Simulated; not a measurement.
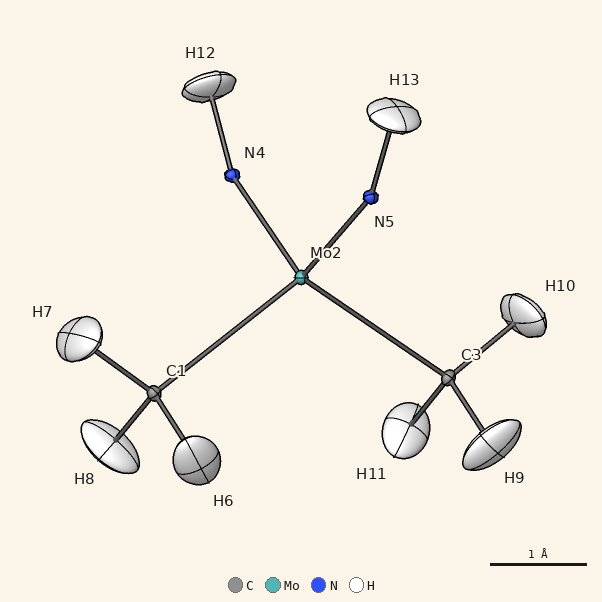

Displacement ellipsoids at the 50 % level, from the internal vibrations of the free molecule (harmonic, no overall translation or rotation; no half-axis is drawn under 0.075 Å). Charge 0, singlet. Vibrations computed with RKS PBE0-D4/def2-TZVP, core potentials on Mo. Temperature: 0 K (zero-point motion alone).

Give the displacement parameters, one line for each set of equivalent atoms.

```json
{"atom": "C1, C3", "U_eq (Å²)": "0.0026", "rms amplitudes (Å)": "0.047, 0.049, 0.057"}
{"atom": "Mo2", "U_eq (Å²)": "0.00020", "rms amplitudes (Å)": "0.014, 0.014, 0.014"}
{"atom": "N4, N5", "U_eq (Å²)": "0.0022", "rms amplitudes (Å)": "0.035, 0.048, 0.055"}
{"atom": "H6, H8, H9, H11", "U_eq (Å²)": "0.0304", "rms amplitudes (Å)": "0.086, 0.159, 0.242"}
{"atom": "H7, H10", "U_eq (Å²)": "0.0335", "rms amplitudes (Å)": "0.089, 0.166, 0.255"}
{"atom": "H12, H13", "U_eq (Å²)": "0.0249", "rms amplitudes (Å)": "0.076, 0.182, 0.188"}
```

Run time: the PBE0-D4/def2-TZVP vibrational analysis behind this (13 atoms in its input) took 2.1 min of wall time on 4 threads of Intel Xeon 6975P-C. The command was `dft run in.yaml --threads 4 --pin off --events-out ev --progress --plain --max-ram 11315MiB`. The host was shared, so the time is rough. The program was a development build.
